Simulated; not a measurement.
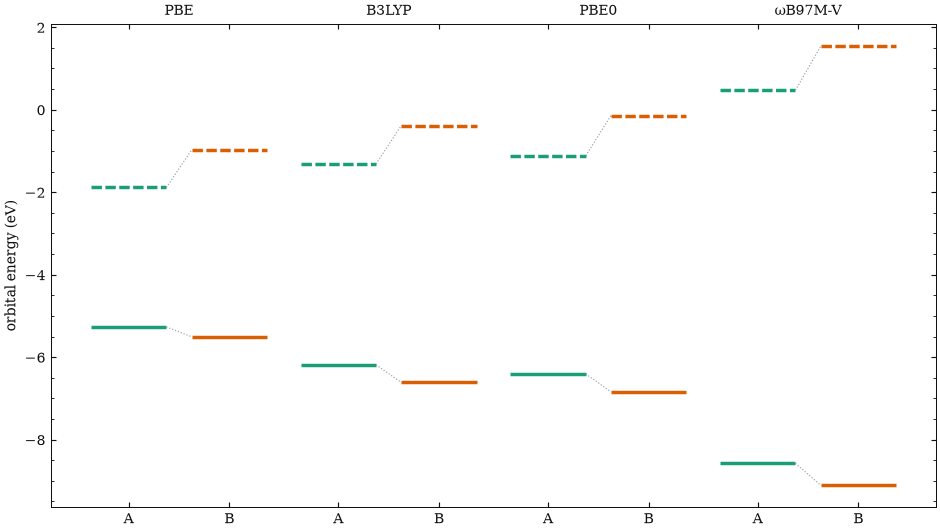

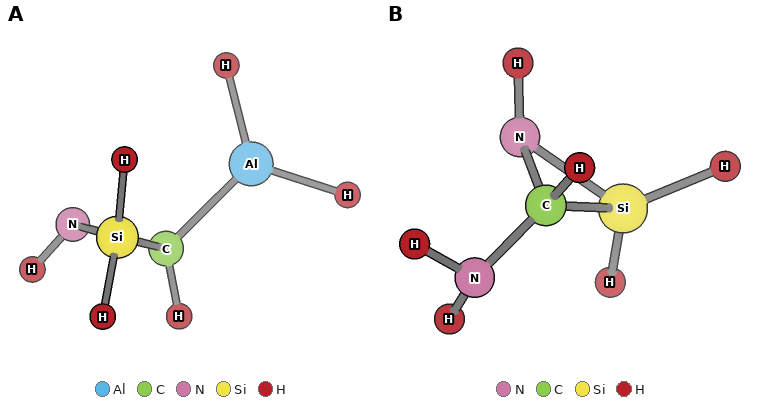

One change: A, CH₆AlNSi (SMILES [AlH2][C@@H]1N[SiH2]1), becomes B, CH₆N₂Si (SMILES N[C@@H]1N[SiH2]1). AlH₂ on C is replaced by NH₂. HOMO (solid) and LUMO (dashed) computed in def2-TZVPP at PBE0-D4/def2-TZVP geometries, both minima by their frequencies, gas phase. Empty levels above zero depend strongly on the basis.

> What does the change do to HOMO and LUMO?

PBE: the HOMO falls by 0.24 eV, the LUMO rises by 0.91 eV, and the separation goes from 3.38 to 4.53 eV. B3LYP: the HOMO falls by 0.43 eV, the LUMO rises by 0.93 eV, and the separation goes from 4.87 to 6.23 eV. PBE0: the HOMO falls by 0.43 eV, the LUMO rises by 0.97 eV, and the separation goes from 5.29 to 6.69 eV. ωB97M-V: the HOMO falls by 0.53 eV, the LUMO rises by 1.06 eV, and the separation goes from 9.04 to 10.64 eV.

> Do the functionals agree on the effect?

They agree on the direction for both levels; the HOMO shift lies between −0.53 and −0.24 eV and the LUMO shift between 0.91 and 1.06 eV, while the separations themselves differ by up to 6.1 eV between functionals.
